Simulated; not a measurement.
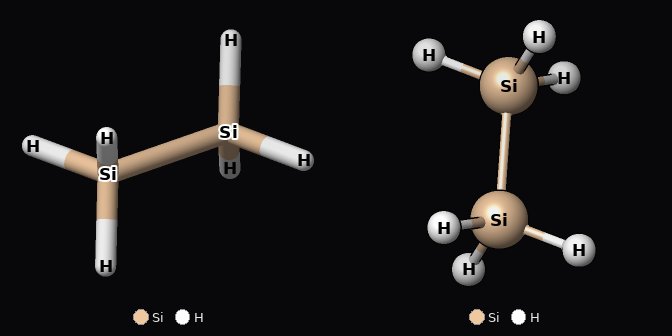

Both panels show the same species.

Computed geometry: PBE0-D4/def2-TZVP optimisation.

**Give the formula.**

Si2H6, 8 atoms: 2 silicon and 6 hydrogen.

**How many bonds of each kind are drawn?**

6 Si–H, 1 Si–Si. Sticks follow a distance rule.

**Which point group does it belong to?**

D3d.

**How many sets of symmetry-equivalent atoms are there?**

2: 2 Si, 6 H.

The parts below concern this one geometry. Atoms keep their numbers from picture to picture.

Geometry

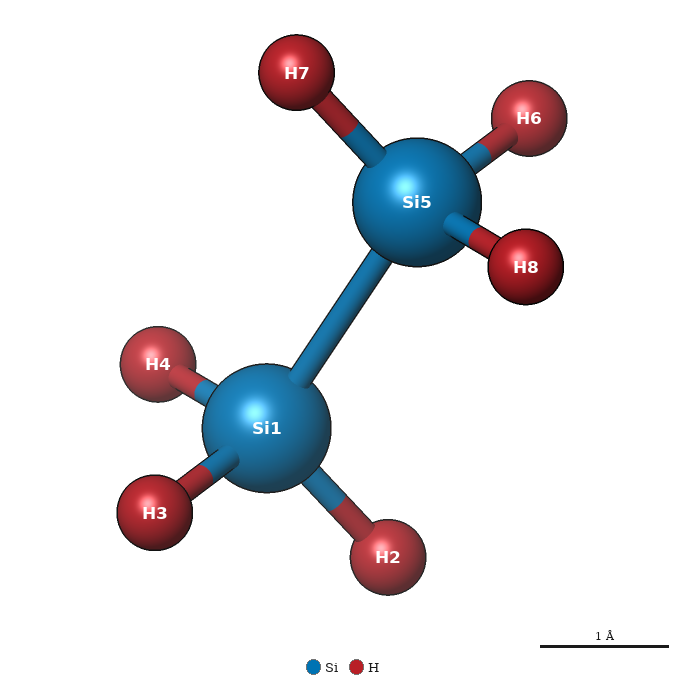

Atoms carry their numbers in the input.

Give the bond lengths.

```tsv
bond	length (Å)
Si1–H2	1.488
Si1–H3	1.488
Si1–H4	1.488
Si1–Si5	2.338
Si5–H6	1.488
Si5–H7	1.488
Si5–H8	1.488
```

Thermal motion

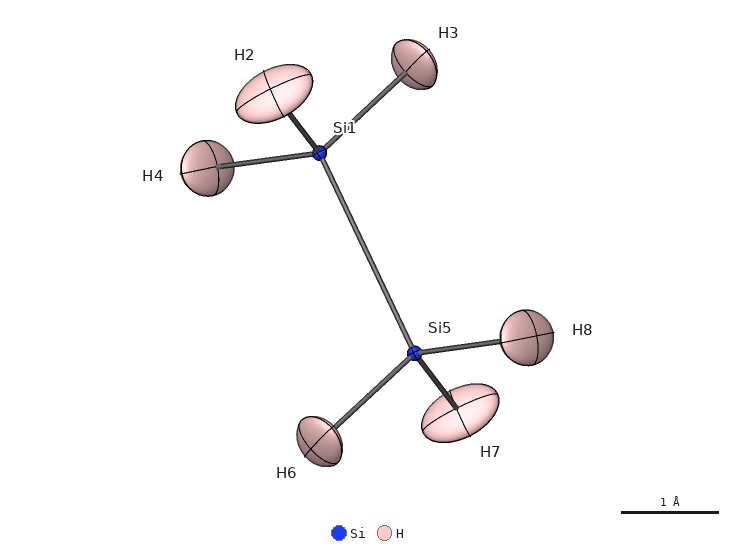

Displacement ellipsoids at the 50 % level, from the internal vibrations of the free molecule (harmonic, no overall translation or rotation; no half-axis is drawn under 0.075 Å). Vibrations computed with RKS PBE0-D4/def2-TZVP. Temperature: 298 K.

**Which atom moves most?**

H2, H3, H4, H6, H7, H8, with U_eq = 0.0403 Å².

**Does H7 move more along its bond or across it?**

Across it: the root-mean-square amplitude is 0.086 Å along the bond and up to 0.281 Å across, since bending and torsion are softer than stretching.

List U_eq and the three principal root-mean-square amplitudes for each kind of atom.

```tsv
atom	U_eq (Å²)	rms amplitudes (Å)
Si1, Si5	0.00038	0.012, 0.012, 0.029
H2, H3, H4, H6…	0.0402	0.086, 0.186, 0.280
```

Electronic properties

Method: RKS PBE0-D4/def2-TZVPP.

**Estimate the HOMO energy (Kohn–Sham orbital).**

−8.39 eV.

**What is the dispersion correction?**

−10.6 kJ/mol.

**What is the HOMO–LUMO gap?**

8.68 eV.

Charges

The questions are on Mulliken charges. Properties computed with RKS PBE0-D4/def2-TZVP.

Give the Mulliken charges atom by atom.

| atom | value (e) |
| --- | --- |
| Si1 | 0.03 |
| H2 | −0.01 |
| H3 | −0.01 |
| H4 | −0.01 |
| Si5 | 0.03 |
| H6 | −0.01 |
| H7 | −0.01 |
| H8 | −0.01 |

Mulliken values depend strongly on the basis set and can even reverse the polarity of a bond.

Wall-clock times with 8 atoms in the input: PBE0-D4/def2-TZVPP, 0.9 s; PBE0-D4/def2-TZVP relaxation, 2.7 s; PBE0-D4/def2-TZVP vibrational analysis, 23 s. They ran on 4 threads of Arm Neoverse V2. Launch command: `dft run in.yaml --threads 4 --pin off --events-out ev --progress --plain --max-ram 9574MiB`. Each time covers all that its run computed. The hosts were shared, so the times are rough. The program was a development build.
